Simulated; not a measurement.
# Be on the C site in C: how the atoms around it move

Be on the C site in C, a crystal with space group Fd3̄m: charge state −2, in a supercell of 128 atoms. The atoms were relaxed with PBEsol.

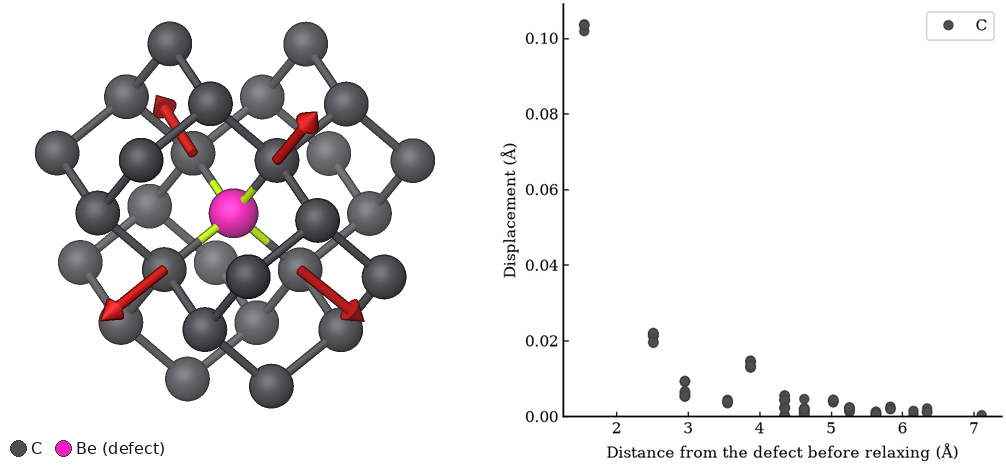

Left: the surroundings of the defect before relaxing, with arrows 14 times as long as the displacements. Right: how far each other atom moves.

The nearest neighbours of the Be atom are four C. Their distance from it grows from 1.54 to 1.64 Å on average. The largest displacement of another atom is 0.10 Å; beyond 5.0 Å, half the shortest distance between a defect and its periodic image, no atom moves by more than 0.01 Å.

The run (relaxation of atoms, PBEsol, BeC127, 128 atoms, charge -2, k-mesh 1×1×1, cutoff 420 eV) took 67 s on 4 threads of Intel Xeon Platinum 8259CL at 2.50GHz (Skylake/Cascade Lake), shared host.
